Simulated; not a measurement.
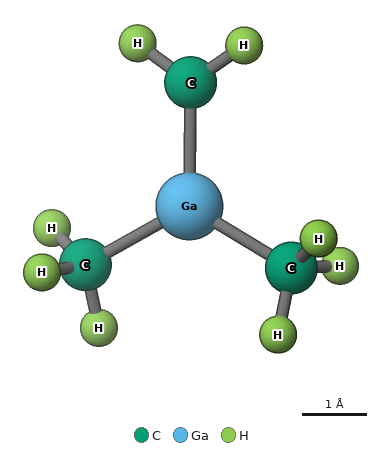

Starting structure of C$_{3}$H$_{8}$Ga (multiplicity 2). The picture is a ball-and-stick view, seen from a free direction.

It is one of the separated products of a reaction.

Method: UKS PBE0-D4/def2-TZVP.

Input file:
```yaml
crystal:
  periodic: [false, false, false]
  atoms:
    - {symbol: C, position_ang: [1.914461, -0.701832, 0.489543]}
    - {symbol: Ga, position_ang: [0.269250, 0.281650, 0.135387]}
    - {symbol: C, position_ang: [-1.000192, 0.556547, 1.619770]}
    - {symbol: C, position_ang: [-0.036057, 1.001954, -1.674444]}
    - {symbol: H, position_ang: [2.182913, -1.093719, 1.468777]}
    - {symbol: H, position_ang: [2.665284, -0.912581, -0.269689]}
    - {symbol: H, position_ang: [-1.718807, 1.349955, 1.407616]}
    - {symbol: H, position_ang: [-1.563105, -0.364888, 1.798014]}
    - {symbol: H, position_ang: [-0.476369, 0.796523, 2.547995]}
    - {symbol: H, position_ang: [-1.098671, 1.136574, -1.885702]}
    - {symbol: H, position_ang: [0.397731, 0.358241, -2.442378]}
    - {symbol: H, position_ang: [0.441866, 1.982842, -1.763409]}
basis:
  gaussian: {orbitals: def2-TZVP}
magnetization: {spin_polarized: true, initial_magnetization: 1}
hamiltonian: {xc: pbe0, dispersion: d4}
relax: {f_tol: 0.005, max_steps: 200}
```

Run as
```bash
dft run in.yaml --threads 4 --pin off --events-out ev --progress --plain --max-ram 46080MiB --backend cuda --devices 0, --max-vram 37GiB
```

What does the optimiser find from here?

After 33 accepted moves (37 points after the start) the energy has fallen by 0.002 eV. The largest force component goes from 0.046 to 0.0039 eV/Å. The line search rejected the trial steps at points 9, 17, 19, 33 of the run, counted from 0. The forces were under the threshold at step 20 (counted from 0), but the run went on from there. The largest move after the best rigid fit is that of H7, 0.44 Å. By element the largest moves are H 0.44 Å, C 0.06 Å, Ga 0.03 Å. Among other motions, groups turn about Ga2–C3 by about 25°, Ga2–C4 by about 20°.

History of the run:

```csv
step,"E − E(0), eV","largest force component, eV/Å",note
0,0.0000,0.0460,
1,-0.0004,0.0149,
2,-0.0004,0.0196,
3,-0.0006,0.0060,
4,-0.0006,0.0074,
5,-0.0007,0.0204,
6,-0.0008,0.0256,
7,-0.0009,0.0379,
8,-0.0010,0.0326,
9,-0.0009,0.0414,rejected
10,-0.0011,0.0238,
11,-0.0013,0.0285,
13,-0.0015,0.0317,
14,-0.0016,0.0144,
16,-0.0017,0.0245,
17,-0.0015,0.0348,rejected
19,-0.0018,0.0127,rejected
20,-0.0018,0.0034,
21,-0.0018,0.0077,
23,-0.0018,0.0119,
24,-0.0019,0.0085,
26,-0.0019,0.0096,
27,-0.0019,0.0081,
28,-0.0019,0.0054,
30,-0.0019,0.0084,
31,-0.0019,0.0088,
33,-0.0018,0.0376,rejected
34,-0.0019,0.0023,
36,-0.0019,0.0085,
37,-0.0019,0.0039,
```

Final geometry:

```xyz
12

C     1.9369   -0.7079    0.4940
Ga    0.3009    0.2879    0.1466
C    -0.9671    0.6041    1.6233
C    -0.0603    0.9553   -1.6733
H     2.2115   -1.0914    1.4748
H     2.6740   -0.9406   -0.2722
H    -1.4010    1.6052    1.5679
H    -1.7962   -0.1077    1.5540
H    -0.5011    0.4760    2.6018
H    -1.0839    0.7240   -1.9787
H     0.6269    0.5414   -2.4128
H     0.0377    2.0452   -1.6939
```

The end point in the same view:

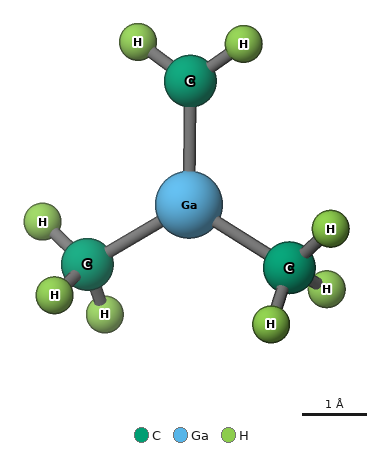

Timing: the PBE0-D4/def2-TZVP relaxation behind this (12 atoms in its input) took 56 s of wall time on one NVIDIA H100 GPU, with 4 threads of AMD EPYC 7R13. The host and GPU were shared with other jobs. The program was a development build.
